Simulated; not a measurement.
# Tunnelling across a broken B chain: predicting one gap

Set-up. Plane waves with PAW datasets at the program's default cutoffs, Fermi-Dirac smearing of 0.05 eV, chains in boxes 7.5 Å wide or more, moments seeded when the perfect chain is relaxed. PBE, no spin-orbit coupling; one bond is opened by s Å beyond its relaxed length, the other atoms of a straight cell of 16 kept, without spin, and the conductance taken at 300 K.

```tsv
run	G (G₀)	largest error term (%)	s	ln G
+1.2 Å	0.6125	17	1.2	−0.4902
+1.8 Å	0.1167	22	1.8	−2.148
+2.5 Å	0.01164	15	2.5	−4.453
+3.3 Å	0.0007976	17	3.3	−7.134
```

One run is withheld: run = +4.2 Å, with s = 4.2. Fit a straight line ln G = a + b × s to the 4 rows shown and predict it.

**Fit.** The means are 2.2 for s and −3.556 for ln G. The sum of products of deviations is −7.834 and the sum of squares in s is 2.46, so b = −7.834 / 2.46 = −3.184 and a = −3.556 − (−3.184) × 2.2 = 3.449. The residuals' standard deviation, with 2 degrees of freedom, is σ = 0.14.

**Prediction.** ln G = 3.449 + (−3.184) × 4.2 = −9.925, that is 4.89e-05 G₀. The run gave 5.03e-05 G₀ (ln G = −9.897), so the prediction less the run is −0.028. The standard error of a prediction there, σ√(1 + 1/4 + (4.2 − 2.2)²/2.46), is 0.24, and the miss is 0.11 times that, for a point outside the fitted range. With so few rows σ is itself uncertain.

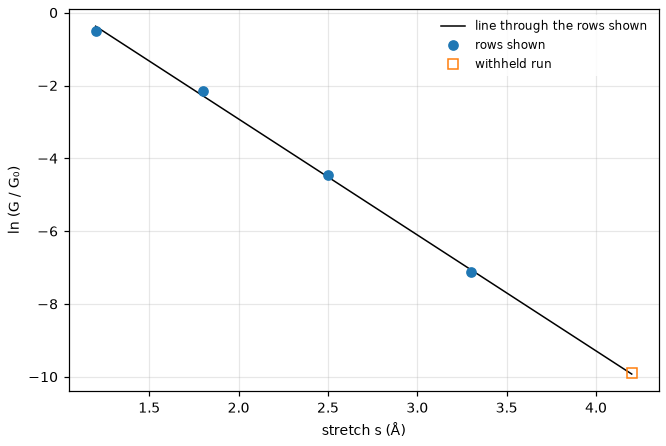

The fitted line, the rows shown and the withheld run.

Caveats: Between neighbouring runs the slope of ln G lies between −3.35 and −2.76 per Å, so one exponential is an approximation; it is flattest at the narrowest gap, nearest to contact. Error terms (up to 22 %, withheld run included) bound how much a small miss can mean. Broken ends may want a moment where none was allowed. No image potential, spin-orbit coupling or relaxation; a bent or dimerised chain may be lower in energy. Series of this kind are told only where this holds: one magnetic state in all runs, error terms under 60 %, and the runs' own leads conduct as the perfect chain does. 36 of 42 did.

Wall times in the study that this comes from, which may hold more runs than are used here (SCF, transmission and DOS, PBE, B, 16 atoms, k-mesh 1×1×5, cutoff 420 eV): 5 runs, 14 to 19 s each, on 4 threads of Intel Xeon Platinum 8375C at 2.90GHz (Ice Lake), shared host.

[Logs are printed without paths, hosts, clocks, repeated set-up lines and the standing remarks that a program may print on its own settings, such as how far it seeks lower states.]
